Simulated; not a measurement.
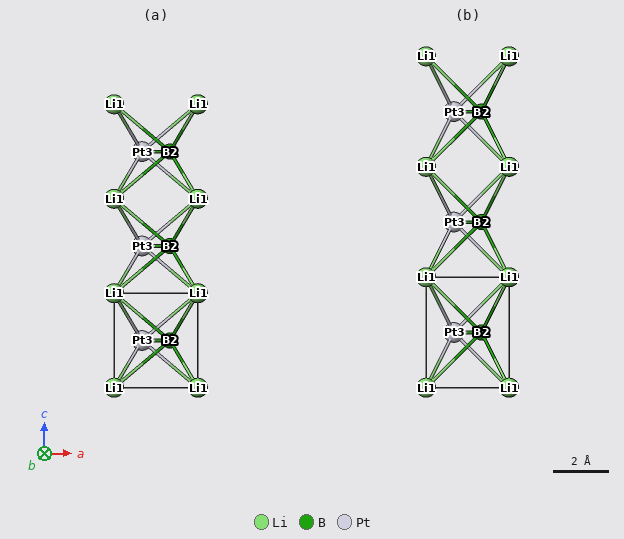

The structure of crystalline LiBPt (a generated structure, set up in P-6m2) (coarse preliminary run) before (left) and after (right) a relaxation, at one scale.

A ball-and-stick model of the cell of the calculation, repeated 1 × 1 × 3 with one cell outlined, seen along the b axis.

These are results of an electronic-structure code, DFT PBE, scalar-relativistic, plane waves, PAW, not measurements.

The input:
```yaml
crystal:
  lattice:
    - [3.52577389, 0.0, 0.0]
    - [-1.76288695, 3.05340976, 0.0]
    - [0.0, 0.0, 3.44217029]
  atoms:
    - { symbol: Li, position: [0.0, 0.0, 0.0] }
    - { symbol: B, position: [0.66666667, 0.33333333, 0.5] }
    - { symbol: Pt, position: [0.33333333, 0.66666667, 0.5] }
basis:
  ecutwfc: 420
kpoints:
  mp_grid: { grid: [6, 6, 6] }
hamiltonian:
  xc: pbe
scf:
  occupations: { method: gaussian, width: 0.1 }
  lower_state_search: "off"
output:
  forces: true
  stress: true
  eigenvalues: true
relax:
  adjacent_minimum: "off"
  f_tol: 0.04
  max_steps: 70
  cell: { stress_tol: 0.4 }
```

Command:
```bash
dft run input.yaml --threads 1 --pin off --max-ram 2560MiB --backend cpu --events-out ev --progress --plain --runs-dir out
```

> Describe what moved and what it gained.

The atoms keep their places relative to the cell (all moves are under 0.005 Å). Cell: a = b 3.526 → 3.494 Å (−0.9 %), c 3.442 → 4.024 Å (+16.9 %). Volume +14.8 %. Some distances before and after: Li1–Pt3 2.666 → 2.849 Å, Li1–B2 2.666 → 2.849 Å, B2–Pt3 2.036 → 2.017 Å. Among the angles between lasting bonds that change: Pt3–Li1–Pt3 80.4° → 89.9°, Pt3–Li1–Pt3 82.8° → 75.6°, Pt3–Li1–Pt3 135.1° → 138.5°. The space group stays P-6m2 (No. 187). After 5 accepted moves (8 points after the start) the energy has fallen by 0.119 eV per cell of the calculation. All forces vanish by symmetry, so only the cell relaxes. Pressure: 5.38 GPa at the start and 0.28 GPa at the end. The line search rejected the trial step at point 4 of the run, counted from 0. At 2 points the geometry stayed and the basis and grid were re-selected for the new cell (energy shift of 11.0 meV per cell of the calculation at most each time). The run took 15 s on 1 thread of Intel(R) Xeon(R) 6975P-C (Granite Rapids), on a shared host, peak memory 0.38 GiB.
